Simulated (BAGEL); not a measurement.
**CuSiNH6 (Cu(NH3)(SiH3)): HF/3-21G (density fitting with qzvpp-jkfit)**

What is the energy change on altering one bond length of CuSiNH6 (Cu(NH3)(SiH3)) at HF/3-21G (density fitting with qzvpp-jkfit)? 

The results are computed with BAGEL 1.2.2.

9 further runs of the same task are left out: 2 for a known fault of the program, 5 that didn't finish, 2 set aside as unsound or not needed.

**1. Starting point**

CuSiNH6: 9 atoms, total charge 0, spin state singlet. SMILES: `[NH3]->[Cu][SiH3]`. The shape comes from GFN2-xTB, which is rough for such elements, and wasn't checked as a minimum.

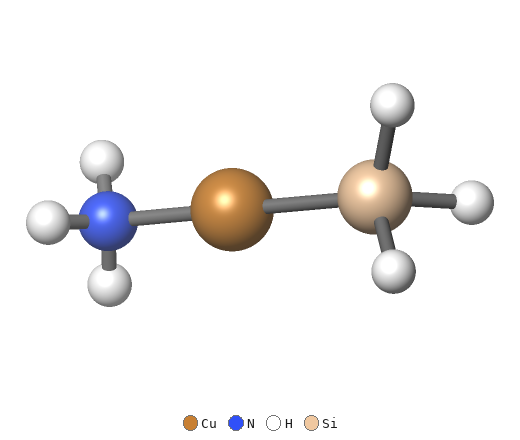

Viewed from a chosen angle; copper orange, nitrogen blue, hydrogen white, silicon light orange.

**2. The energy at HF/3-21G (density fitting with qzvpp-jkfit)**

input.json

```json
{ "bagel": [

{
  "title": "molecule",
  "basis": "3-21g.json",
  "df_basis": "qzvpp-jkfit",
  "angstrom": true,
  "geometry": [
    { "atom": "Cu", "xyz": [    0.004000,   -0.000870,    0.254350 ] },
    { "atom": "N", "xyz": [   -0.000190,   -0.015400,    2.252340 ] },
    { "atom": "H", "xyz": [   -0.944300,   -0.192590,    2.593120 ] },
    { "atom": "H", "xyz": [    0.319430,    0.885810,    2.606190 ] },
    { "atom": "H", "xyz": [    0.621400,   -0.748020,    2.593260 ] },
    { "atom": "Si", "xyz": [    0.001400,    0.015140,   -2.040590 ] },
    { "atom": "H", "xyz": [    1.256790,    0.372290,   -2.753950 ] },
    { "atom": "H", "xyz": [   -0.935020,    0.930500,   -2.747270 ] },
    { "atom": "H", "xyz": [   -0.323500,   -1.246870,   -2.757450 ] }
  ]
},
{ "title": "hf" },
{ "title": "print", "file": "orbitals.molden", "orbitals": true }

]}
```

The basis set 3-21G is read from a file made from the Basis Set Exchange's data (not shown).

Launch:

```console
$ BAGEL_NUM_THREADS=1 BAGEL input.json > input.out
```

The program printed:

```text
* using 1 threads per process

  ===============================================================
  ===============================================================

  *** Geometry ***

  { "atom" : "Cu", "xyz" : [      0.007559,     -0.001644,      0.480652 ] },
  { "atom" : "N", "xyz" : [     -0.000359,     -0.029102,      4.256306 ] },
  { "atom" : "H", "xyz" : [     -1.784468,     -0.363942,      4.900287 ] },
  { "atom" : "H", "xyz" : [      0.603635,      1.673938,      4.924985 ] },
  { "atom" : "H", "xyz" : [      1.174276,     -1.413553,      4.900551 ] },
  { "atom" : "Si", "xyz" : [      0.002646,      0.028610,     -3.856156 ] },
  { "atom" : "H", "xyz" : [      2.374989,      0.703526,     -5.204211 ] },
  { "atom" : "H", "xyz" : [     -1.766932,      1.758390,     -5.191588 ] },
  { "atom" : "H", "xyz" : [     -0.611326,     -2.356243,     -5.210825 ] },

  Number of auxiliary basis functions:      577

  Since a DF basis is specified, we compute 2- and 3-index integrals:
    o Being stored without compression. Storage requirement is 0.017 GB

  Number of basis functions:       61
  Number of electrons      :       56

    * METHOD: MOLECULE                             0.77

  *** RHF ***

  === Nuclear Repulsion ===
   226.8760680390

      * DIIS with orbital gradients will be used.

  === RHF iteration (3-21g.json) ===
      0      -1975.35645146          0.03718145           0.18
      1      -1955.15639365          0.16901153           0.14
      2      -1975.62185910          0.01466838           0.10
      3      -1975.70856243          0.00636526           0.10
      4      -1975.72805484          0.00273605           0.13
      5      -1975.73695917          0.00097773           0.23
      6      -1975.73917881          0.00060817           0.13
      7      -1975.73959180          0.00013494           0.15
      8      -1975.73960523          0.00002605           0.17
      9      -1975.73960627          0.00001104           0.13
     10      -1975.73960643          0.00000468           0.13
     11      -1975.73960646          0.00000210           0.13
     12      -1975.73960647          0.00000117           0.13
     13      -1975.73960647          0.00000071           0.15
     14      -1975.73960648          0.00000047           0.13
     15      -1975.73960648          0.00000023           0.12
     16      -1975.73960648          0.00000009           0.12
     17      -1975.73960648          0.00000002           0.10
     18      -1975.73960648          0.00000001           0.12
    * SCF iteration converged.

    * Permanent dipole moment:
           (    0.000972,     0.028285,    -3.991295) a.u.

    * METHOD: HF                                   3.11

    * METHOD: PRINT                                0.01

  ===============================================================
```

It took 4.5 s on 1 thread of Intel Xeon at 2.50GHz (Skylake/Cascade Lake), shared host.

**3. The distorted shape**

job.json

```json
{ "bagel" : [

{
  "title" : "molecule",
  "basis" : "3-21g.json",
  "df_basis" : "qzvpp-jkfit",
  "angstrom" : true,
  "geometry" : [
    { "atom" : "Cu", "xyz" : [      -0.623659,      -0.179435,       0.611010 ] },
    { "atom" : "N", "xyz" : [      -0.627849,      -0.193965,       2.609000 ] },
    { "atom" : "H", "xyz" : [      -1.571959,      -0.371155,       2.949780 ] },
    { "atom" : "H", "xyz" : [      -0.308229,       0.707245,       2.962850 ] },
    { "atom" : "H", "xyz" : [      -0.006259,      -0.926585,       2.949920 ] },
    { "atom" : "Si", "xyz" : [      -0.626259,      -0.163425,      -1.683930 ] },
    { "atom" : "H", "xyz" : [       1.256790,       0.372290,      -2.753950 ] },
    { "atom" : "H", "xyz" : [      -1.562679,       0.751935,      -2.390610 ] },
    { "atom" : "H", "xyz" : [      -0.951159,      -1.425435,      -2.400790 ] }
  ]
},

{
  "title" : "hf",
  "charge" : 0
},

{
  "title" : "print",
  "file" : "orbitals.molden",
  "orbitals" : true
}

]}
```

The basis set 3-21G is read from a file made from the Basis Set Exchange's data (not shown).

Launch:

```console
$ BAGEL_NUM_THREADS=1 BAGEL job.json > job.out
```

The program printed:

```text
* using 1 threads per process

  ===============================================================
  ===============================================================

  *** Geometry ***

  { "atom" : "Cu", "xyz" : [     -1.178545,     -0.339083,      1.154642 ] },
  { "atom" : "N", "xyz" : [     -1.186463,     -0.366541,      4.930295 ] },
  { "atom" : "H", "xyz" : [     -2.970572,     -0.701381,      5.574276 ] },
  { "atom" : "H", "xyz" : [     -0.582468,      1.336499,      5.598975 ] },
  { "atom" : "H", "xyz" : [     -0.011828,     -1.750992,      5.574541 ] },
  { "atom" : "Si", "xyz" : [     -1.183458,     -0.308828,     -3.182167 ] },
  { "atom" : "H", "xyz" : [      2.374989,      0.703526,     -5.204211 ] },
  { "atom" : "H", "xyz" : [     -2.953035,      1.420951,     -4.517598 ] },
  { "atom" : "H", "xyz" : [     -1.797430,     -2.693682,     -4.536836 ] },

  Number of auxiliary basis functions:      577

  Since a DF basis is specified, we compute 2- and 3-index integrals:
    o Being stored without compression. Storage requirement is 0.017 GB

  Number of basis functions:       61
  Number of electrons      :       56

    * METHOD: MOLECULE                             0.80

  *** RHF ***

  === Nuclear Repulsion ===
   224.2880829646

      * DIIS with orbital gradients will be used.

  === RHF iteration (3-21g.json) ===
      0      -1975.28985404          0.03724228           0.17
      1      -1951.89269312          0.20458831           0.16
      2      -1975.61018764          0.00822015           0.14
      3      -1975.65883515          0.00363160           0.13
      4      -1975.66759613          0.00179104           0.14
      5      -1975.67392034          0.00103457           0.13
      6      -1975.67564859          0.00054821           0.15
      7      -1975.67617517          0.00009383           0.16
      8      -1975.67617993          0.00001787           0.12
      9      -1975.67618047          0.00000955           0.16
     10      -1975.67618059          0.00000445           0.14
     11      -1975.67618062          0.00000273           0.16
     12      -1975.67618064          0.00000156           0.14
     13      -1975.67618064          0.00000104           0.18
     14      -1975.67618065          0.00000045           0.23
     15      -1975.67618065          0.00000012           0.19
     16      -1975.67618065          0.00000008           0.13
     17      -1975.67618065          0.00000003           0.17
     18      -1975.67618065          0.00000001           0.20
     19      -1975.67618065          0.00000001           0.17
    * SCF iteration converged.

    * Permanent dipole moment:
           (    0.557815,     0.186926,    -4.361449) a.u.

    * METHOD: HF                                   3.77

    * METHOD: PRINT                                0.01

  ===============================================================
```

It took 5.1 s on 1 thread of Intel Xeon at 2.50GHz (Skylake/Cascade Lake), shared host.

**4. Summary of results**

At HF/3-21G (density fitting with qzvpp-jkfit):

| quantity | value |
| --- | --- |
| first shape: total energy | -1975.73961 Eh |
| first shape: dipole moment | 10.15 D |
| first shape: HOMO energy | -7.33 eV |
| first shape: LUMO energy | 1.93 eV |
| first shape: HOMO–LUMO gap | 9.26 eV |
| distorted shape: total energy | -1975.67618 Eh |
| distorted shape: dipole moment | 11.19 D |
| distorted shape: HOMO energy | -7.65 eV |
| distorted shape: LUMO energy | 1.69 eV |
| distorted shape: HOMO–LUMO gap | 9.34 eV |
| energy change with the Si6–H7 bond stretched from 1.487 to 2.231 Å | 1.726 eV |

One bond (distorted shape) is far stretched, which a spin-restricted single reference describes badly; a broken-symmetry solution may lie lower. With the Si6–H7 bond stretched from 1.487 to 2.231 Å the energy rises by 1.73 eV (167 kJ/mol). The first shape isn't relaxed at this level, so the change isn't measured from a minimum. A restricted reference can't describe the breaking bond well at this length.
